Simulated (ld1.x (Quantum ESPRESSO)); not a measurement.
# An ultrasoft potential for promethium, from input to tests, part 2 of 2

Aim: build the potential from the settings below, then test how well it stands in for the atom: other configurations, scattering, ghost states and the plane-wave cutoff that it needs.

ld1.x (Quantum ESPRESSO) 7.5; LDA (PW92), scalar-relativistic. Step numbers count through all parts.

### Step 3. Transferability test

Pm.test.in

```
 &input
   title='Pm', zed=61., rel=1, dft='PW', iswitch=2,
   config='[Xe] 4f5 5d0 6s2 6p0'
 /
 &test
   file_pseudo='Pm.UPF', nconf=10,
   configts(1)='4f5 5s2 5p6 5d0 6s2 6p0',
   configts(2)='4f5 5s2 5p6 5d0 6s1 6p0',
   configts(3)='4f5 5s2 5p6 5d0 6s0 6p0',
   configts(4)='4f4 5s2 5p6 5d0 6s0 6p0',
   configts(5)='4f5 5s2 5p6 5d0.5 6s1.5 6p0',
   configts(6)='4f4 5s2 5p6 5d0 6s2 6p0',
   configts(7)='4f5 5s2 5p6 5d0 6s0 6p1',
   configts(8)='4f5 5s2 5p6 5d1 6s0 6p0',
   configts(9)='4f5 5s2 5p6 5d0 6s2 6p0', lsdts(9)=1,
   configts(10)='4f5 5s2 5p6 5d0 6s1 6p0', lsdts(10)=1
 /
```

Launch:

```console
$ ld1.x < Pm.test.in > Pm.test.out
```

Pm.test.out, the pseudopotential blocks:

```text
     ---------------------- Testing the pseudopotential ----------------------

     Pm
     scalar relativistic calculation

     atomic number is 61.00   valence charge is 15.00
     dft =PW   lsd =0 sic =0 latt =0  beta=0.20 tr2=1.0E-14
     mesh =1259 r(mesh) = 100.89962 xmin = -7.00 dx = 0.01250

     n l     nl             e AE (Ry)        e PS (Ry)    De AE-PS (Ry)
     4 3     4F   1( 5.00)       -0.17237       -0.17234       -0.00003
     1 0     5S   1( 2.00)       -3.08627       -3.08624       -0.00003
     2 1     5P   1( 6.00)       -1.67248       -1.67246       -0.00002
     3 2     5D   1( 0.00)       -0.14317       -0.14316       -0.00001
     2 0     6S   1( 2.00)       -0.27034       -0.27033       -0.00001
     3 1     6P   1( 0.00)       -0.09306       -0.09306       -0.00000

     eps = 5.4E-15  iter =  9

     Etot =  -20027.031675 Ry,  -10013.515838 Ha, -272481.647137 eV
     Etotps =  -127.190506 Ry,     -63.595253 Ha,   -1730.514994 eV

     Ekin =      63.199367 Ry,      31.599684 Ha,     859.871198 eV
     Encl =    -279.466736 Ry,    -139.733368 Ha,   -3802.338654 eV
     Ehrt =     114.197877 Ry,      57.098939 Ha,    1553.741276 eV
     Ecxc =     -14.874851 Ry,      -7.437426 Ha,    -202.382660 eV
     Epseu=     -10.246163 Ry,      -5.123082 Ha,    -139.406154 eV

     ---------------------- End of pseudopotential test ----------------------

     ---------------------- Testing the pseudopotential ----------------------

     Pm
     scalar relativistic calculation

     atomic number is 61.00   valence charge is 15.00
     dft =PW   lsd =0 sic =0 latt =0  beta=0.20 tr2=1.0E-14
     mesh =1259 r(mesh) = 100.89962 xmin = -7.00 dx = 0.01250

     n l     nl             e AE (Ry)        e PS (Ry)    De AE-PS (Ry)
     4 3     4F   1( 5.00)       -0.61925       -0.62099        0.00174
     1 0     5S   1( 2.00)       -3.53805       -3.53858        0.00053
     2 1     5P   1( 6.00)       -2.12259       -2.12457        0.00198
     3 2     5D   1( 0.00)       -0.55056       -0.55024       -0.00031
     2 0     6S   1( 1.00)       -0.62951       -0.62940       -0.00011
     3 1     6P   1( 0.00)       -0.39792       -0.39803        0.00011

     eps = 1.7E-15  iter =  9

     Etot =  -20026.585585 Ry,  -10013.292792 Ha, -272475.577768 eV
     Etotps =  -126.744310 Ry,     -63.372155 Ha,   -1724.444184 eV
     dEtot_ae =       0.446090 Ry
     dEtot_ps =       0.446196 Ry,   Delta E=      -0.000106 Ry

     Ekin =      62.793687 Ry,      31.396843 Ha,     854.351630 eV
     Encl =    -272.685564 Ry,    -136.342782 Ha,   -3710.076104 eV
     Ehrt =     107.715257 Ry,      53.857628 Ha,    1465.540726 eV
     Ecxc =     -14.584247 Ry,      -7.292124 Ha,    -198.428790 eV
     Epseu=      -9.983442 Ry,      -4.991721 Ha,    -135.831646 eV

     ---------------------- End of pseudopotential test ----------------------

     ---------------------- Testing the pseudopotential ----------------------

     Pm
     scalar relativistic calculation

     atomic number is 61.00   valence charge is 15.00
     dft =PW   lsd =0 sic =0 latt =0  beta=0.20 tr2=1.0E-14
     mesh =1259 r(mesh) = 100.89962 xmin = -7.00 dx = 0.01250

     n l     nl             e AE (Ry)        e PS (Ry)    De AE-PS (Ry)
     4 3     4F   1( 5.00)       -1.13763       -1.14245        0.00483
     1 0     5S   1( 2.00)       -4.06258       -4.06385        0.00127
     2 1     5P   1( 6.00)       -2.64257       -2.64665        0.00408
     3 2     5D   1( 0.00)       -1.01088       -1.01034       -0.00055
     2 0     6S   1( 0.00)       -0.99959       -0.99924       -0.00035
     3 1     6P   1( 0.00)       -0.70479       -0.70501        0.00022

     eps = 9.4E-15  iter = 10

     Etot =  -20025.766883 Ry,  -10012.883442 Ha, -272464.438765 eV
     Etotps =  -125.925519 Ry,     -62.962760 Ha,   -1713.303972 eV
     dEtot_ae =       1.264792 Ry
     dEtot_ps =       1.264987 Ry,   Delta E=      -0.000195 Ry

     Ekin =      61.899064 Ry,      30.949532 Ha,     842.179668 eV
     Encl =    -264.791756 Ry,    -132.395878 Ha,   -3602.675380 eV
     Ehrt =     100.646338 Ry,      50.323169 Ha,    1369.363191 eV
     Ecxc =     -14.286701 Ry,      -7.143350 Ha,    -194.380465 eV
     Epseu=      -9.392464 Ry,      -4.696232 Ha,    -127.790987 eV

     ---------------------- End of pseudopotential test ----------------------

     ---------------------- Testing the pseudopotential ----------------------

     Pm
     scalar relativistic calculation

     atomic number is 61.00   valence charge is 15.00
     dft =PW   lsd =0 sic =0 latt =0  beta=0.20 tr2=1.0E-14
     mesh =1259 r(mesh) = 100.89962 xmin = -7.00 dx = 0.01250

     n l     nl             e AE (Ry)        e PS (Ry)    De AE-PS (Ry)
     4 3     4F   1( 4.00)       -2.35110       -2.24948       -0.10162  !
     1 0     5S   1( 2.00)       -5.10945       -5.06229       -0.04716  !
     2 1     5P   1( 6.00)       -3.61894       -3.53138       -0.08756  !
     3 2     5D   1( 0.00)       -1.79825       -1.80020        0.00195
     2 0     6S   1( 0.00)       -1.59050       -1.59713        0.00663  !
     3 1     6P   1( 0.00)       -1.21348       -1.19214       -0.02134  !

     eps = 6.5E-15  iter = 11

     Etot =  -20024.038961 Ry,  -10012.019481 Ha, -272440.929192 eV
     Etotps =  -124.243688 Ry,     -62.121844 Ha,   -1690.421488 eV
     dEtot_ae =       2.992714 Ry
     dEtot_ps =       2.946818 Ry,   Delta E=       0.045895 Ry

     Ekin =      58.619851 Ry,      29.309925 Ha,     797.563697 eV
     Encl =    -248.531223 Ry,    -124.265611 Ha,   -3381.439551 eV
     Ehrt =      88.031937 Ry,      44.015969 Ha,    1197.735520 eV
     Ecxc =     -13.189778 Ry,      -6.594889 Ha,    -179.456070 eV
     Epseu=      -9.174474 Ry,      -4.587237 Ha,    -124.825084 eV

     ---------------------- End of pseudopotential test ----------------------

     ---------------------- Testing the pseudopotential ----------------------

     Pm
     scalar relativistic calculation

     atomic number is 61.00   valence charge is 15.00
     dft =PW   lsd =0 sic =0 latt =0  beta=0.20 tr2=1.0E-14
     mesh =1259 r(mesh) = 100.89962 xmin = -7.00 dx = 0.01250

     n l     nl             e AE (Ry)        e PS (Ry)    De AE-PS (Ry)
     4 3     4F   1( 5.00)       -0.12825       -0.12376       -0.00449
     1 0     5S   1( 2.00)       -3.03858       -3.03556       -0.00302
     2 1     5P   1( 6.00)       -1.62746       -1.62364       -0.00382
     3 2     5D   1( 0.50)       -0.11731       -0.11692       -0.00040
     2 0     6S   1( 1.50)       -0.25487       -0.25516        0.00029
     3 1     6P   1( 0.00)       -0.08579       -0.08583        0.00004

     eps = 3.6E-15  iter = 11

     Etot =  -20026.965414 Ry,  -10013.482707 Ha, -272480.745610 eV
     Etotps =  -127.124013 Ry,     -63.562007 Ha,   -1729.610313 eV
     dEtot_ae =       0.066261 Ry
     dEtot_ps =       0.066493 Ry,   Delta E=      -0.000232 Ry

     Ekin =      62.681266 Ry,      31.340633 Ha,     852.822065 eV
     Encl =    -280.260635 Ry,    -140.130317 Ha,   -3813.140190 eV
     Ehrt =     114.890215 Ry,      57.445107 Ha,    1563.161005 eV
     Ecxc =     -14.945559 Ry,      -7.472779 Ha,    -203.344683 eV
     Epseu=      -9.489300 Ry,      -4.744650 Ha,    -129.108511 eV

     ---------------------- End of pseudopotential test ----------------------

     ---------------------- Testing the pseudopotential ----------------------

     Pm
     scalar relativistic calculation

     atomic number is 61.00   valence charge is 15.00
     dft =PW   lsd =0 sic =0 latt =0  beta=0.20 tr2=1.0E-14
     mesh =1259 r(mesh) = 100.89962 xmin = -7.00 dx = 0.01250

     n l     nl             e AE (Ry)        e PS (Ry)    De AE-PS (Ry)
     4 3     4F   1( 4.00)       -1.19011       -1.08231       -0.10779  !
     1 0     5S   1( 2.00)       -3.95515       -3.90910       -0.04605  !
     2 1     5P   1( 6.00)       -2.47898       -2.39854       -0.08045  !
     3 2     5D   1( 0.00)       -0.75257       -0.75445        0.00188
     2 0     6S   1( 2.00)       -0.73669       -0.73606       -0.00063
     3 1     6P   1( 0.00)       -0.46840       -0.45838       -0.01003  !

     eps = 6.6E-16  iter = 14

     Etot =  -20026.373245 Ry,  -10013.186622 Ha, -272472.688737 eV
     Etotps =  -126.580551 Ry,     -63.290276 Ha,   -1722.216136 eV
     dEtot_ae =       0.658430 Ry
     dEtot_ps =       0.609955 Ry,   Delta E=       0.048476 Ry

     Ekin =      61.344659 Ry,      30.672330 Ha,     834.636611 eV
     Encl =    -266.020503 Ry,    -133.010251 Ha,   -3619.393324 eV
     Ehrt =     102.897340 Ry,      51.448670 Ha,    1399.989636 eV
     Ecxc =     -13.946625 Ry,      -6.973312 Ha,    -189.753499 eV
     Epseu=     -10.855423 Ry,      -5.427712 Ha,    -147.695561 eV

     ---------------------- End of pseudopotential test ----------------------

     ---------------------- Testing the pseudopotential ----------------------

     Pm
     scalar relativistic calculation

     atomic number is 61.00   valence charge is 15.00
     dft =PW   lsd =0 sic =0 latt =0  beta=0.20 tr2=1.0E-14
     mesh =1259 r(mesh) = 100.89962 xmin = -7.00 dx = 0.01250

     n l     nl             e AE (Ry)        e PS (Ry)    De AE-PS (Ry)
     4 3     4F   1( 5.00)       -0.70492       -0.71297        0.00806  !
     1 0     5S   1( 2.00)       -3.62639       -3.62589       -0.00050
     2 1     5P   1( 6.00)       -2.20889       -2.20637       -0.00252
     3 2     5D   1( 0.00)       -0.61724       -0.61626       -0.00097
     2 0     6S   1( 0.00)       -0.67795       -0.67782       -0.00013
     3 1     6P   1( 1.00)       -0.44329       -0.44299       -0.00030

     eps = 2.8E-15  iter = 11

     Etot =  -20026.353033 Ry,  -10013.176516 Ha, -272472.413738 eV
     Etotps =  -126.511752 Ry,     -63.255876 Ha,   -1721.280068 eV
     dEtot_ae =       0.678642 Ry
     dEtot_ps =       0.678755 Ry,   Delta E=      -0.000112 Ry

     Ekin =      63.002074 Ry,      31.501037 Ha,     857.186890 eV
     Encl =    -271.363222 Ry,    -135.681611 Ha,   -3692.084718 eV
     Ehrt =     106.524057 Ry,      53.262028 Ha,    1449.333629 eV
     Ecxc =     -14.517954 Ry,      -7.258977 Ha,    -197.526827 eV
     Epseu=     -10.156707 Ry,      -5.078354 Ha,    -138.189042 eV

     ---------------------- End of pseudopotential test ----------------------

     ---------------------- Testing the pseudopotential ----------------------

     Pm
     scalar relativistic calculation

     atomic number is 61.00   valence charge is 15.00
     dft =PW   lsd =0 sic =0 latt =0  beta=0.20 tr2=1.0E-14
     mesh =1259 r(mesh) = 100.89962 xmin = -7.00 dx = 0.01250

     n l     nl             e AE (Ry)        e PS (Ry)    De AE-PS (Ry)
     4 3     4F   1( 5.00)       -0.49129       -0.48252       -0.00877  !
     1 0     5S   1( 2.00)       -3.40354       -3.39669       -0.00685  !
     2 1     5P   1( 6.00)       -1.99555       -1.98898       -0.00657  !
     3 2     5D   1( 1.00)       -0.46182       -0.46002       -0.00180
     2 0     6S   1( 0.00)       -0.56661       -0.56762        0.00101
     3 1     6P   1( 0.00)       -0.34875       -0.34933        0.00058

     eps = 8.4E-15  iter = 10

     Etot =  -20026.492881 Ry,  -10013.246441 Ha, -272474.316470 eV
     Etotps =  -126.649921 Ry,     -63.324961 Ha,   -1723.159961 eV
     dEtot_ae =       0.538794 Ry
     dEtot_ps =       0.540585 Ry,   Delta E=      -0.001791 Ry

     Ekin =      61.596865 Ry,      30.798432 Ha,     838.068041 eV
     Encl =    -274.920321 Ry,    -137.460160 Ha,   -3740.481516 eV
     Ehrt =     109.647361 Ry,      54.823680 Ha,    1491.828339 eV
     Ecxc =     -14.800231 Ry,      -7.400115 Ha,    -201.367398 eV
     Epseu=      -8.173595 Ry,      -4.086798 Ha,    -111.207427 eV

     ---------------------- End of pseudopotential test ----------------------
```

2 tests gave no usable energy difference; the test run stopped with "negative rho".

The tests as a table, with energies relative to 4f5 5s2 5p6 5d0 6s2 6p0.

```tsv
valence configuration	charge	ΔE all-electron (eV)	error AE − PS (meV)
4f5 5s2 5p6 5d0 6s1 6p0	+1	6.069	-1.4
4f5 5s2 5p6 5d0 6s0 6p0	+2	17.208	-2.7
4f4 5s2 5p6 5d0 6s0 6p0	+3	40.718	+624
4f5 5s2 5p6 5d0.5 6s1.5 6p0	0	0.902	-3.2
4f4 5s2 5p6 5d0 6s2 6p0	+1	8.958	+660
4f5 5s2 5p6 5d0 6s0 6p1	+1	9.233	-1.5
4f5 5s2 5p6 5d1 6s0 6p0	+1	7.331	-24
```

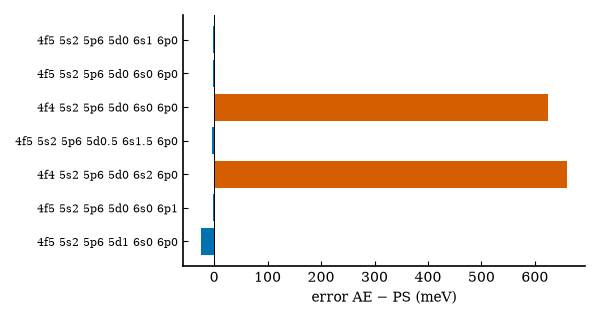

Error of the potential in each test configuration.

### Step 4. Logarithmic derivatives

Taken from the files of the generation run. The phase is arctan(r·u′/u) with u = r·R, unwrapped, with energies in Ry. A pole is an energy at which the radial function vanishes at the test radius. The pseudo phase is shifted by a multiple of π to meet the all-electron one at the reference energy. Levels narrower than the energy grid can be missing from the poles. Left out: p, where the overlap operator is not positive , so their phases aren't trusted. The last column is the largest difference on the grid between −1 and +1 Ry.

| channel | radius (bohr) | reference (Ry) | poles AE | poles PS | window around the reference with phases within 0.05 rad (Ry) | largest difference near zero (rad) |
| --- | --- | --- | --- | --- | --- | --- |
| s | 3.61 | -0.27 | -3.07, 1.12 | -3.07, 1.11, 3.77 | below 2.3 | 0.002 |
| d | 3.61 | -0.14 | 0.27, 3.69 | -1.17, 0.27, 3.89 | -1.2 to 1.7 | 0.001 |
| f | 3.61 | -0.17 | -0.15, 2.30 | -0.15, 2.30 | the whole range | 0.000 |

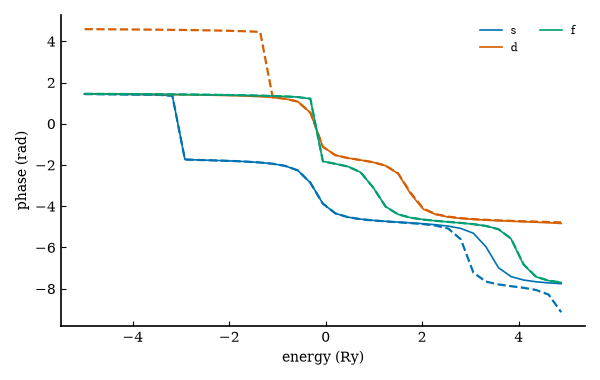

Phases by channel: all-electron solid, pseudo dashed.

### Step 5. Plane-wave convergence, by spherical Bessel functions

A separate test, outside the generator: the pseudo-atom's Hamiltonian at the reference potential is diagonalised in spherical Bessel functions j_l(qr) that vanish at 20 bohr, with q² up to the cutoff.

No cutoffs are read. The overlap operator is not positive in p (lowest eigenvalue -0.005), so the test is not defined there. Ghost test: ghost state, bound below the all-electron valence or empty levels of the same l: d at -15.9 eV (p not tested).

### Step 6. Summary of results

The summary covers parts 1 to 2.

| quantity | value |
| --- | --- |
| cutoffs | not determined |
| bound ghosts | d at -15.85 eV |
| largest test error (AE − PS) | +660 meV, for 4f4 5s2 5p6 5d0 6s2 6p0 (2 tests unsolved) |
| largest phase difference near zero energy, channels read | 0.002 rad |
| lowest eigenvalue of the overlap (Bessel basis) | -0.005 (p) |
| density cutoff estimated by the generator | 447 Ry |

What this shows: A bound ghost (d) makes it unfit for use: electrons can fall into a state that the atom doesn't have. The overlap operator is not positive definite in p, so a plane-wave run would break down once the basis is large enough. The worst unpolarised test, 4f4 5s2 5p6 5d0 6s2 6p0, is off by 660 meV on 9.0 eV; by total energies transferability rates as poor. The test run broke off, so later configurations gave nothing; the verdict rests on few tests. No cutoffs are read. Near zero energy the phases of the channels with partial waves that could be evaluated agree within 0.002 rad. The pseudo curves have a pole with no partner nearby in the atom's: d at -1.17 Ry. These are tests on the free atom; a crystal test is still owed.

The run behind this took 2.3 s (wall time) on one thread of Arm Neoverse V2. The machine was shared with other jobs.
